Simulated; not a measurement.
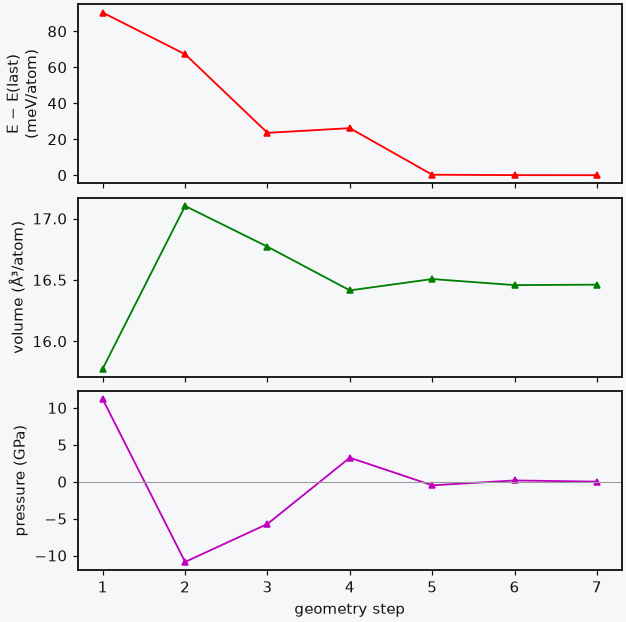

History of a geometry optimisation. Atoms and cell relax. A closing SCF on a freshly chosen basis isn't drawn.

The run: W (P6_3/mmc, 2 atoms in the cell), by the program, DFT PBE, scalar-relativistic, plane waves, PAW; cutoff 600 eV, 8×8×4 k-mesh, Gaussian smearing of 0.05 eV.

How did the optimisation end?

Answer. The optimisation met its thresholds at geometry 7, counting the start as the first. The energy fell by about 90 meV/atom from the first step to the last. Step 4 went uphill and was rejected by the line search. All forces vanish by symmetry, so only the cell moves.

Was the starting cell too large or too small?

Answer. The volume grows from 15.8 to 16.5 Å³ per atom (+4 %), overshooting to 17.1 at step 2, as the pressure goes from 11 GPa to about 0 GPa. The start was compressed.

By which step was nine tenths of the energy gained?

Answer. By step 5 of 7.

Timing: the PBE cell relaxation behind this (2 atoms in its input) took 3.5 s (wall time) on 4 threads (processor not recorded). The program was a development build.
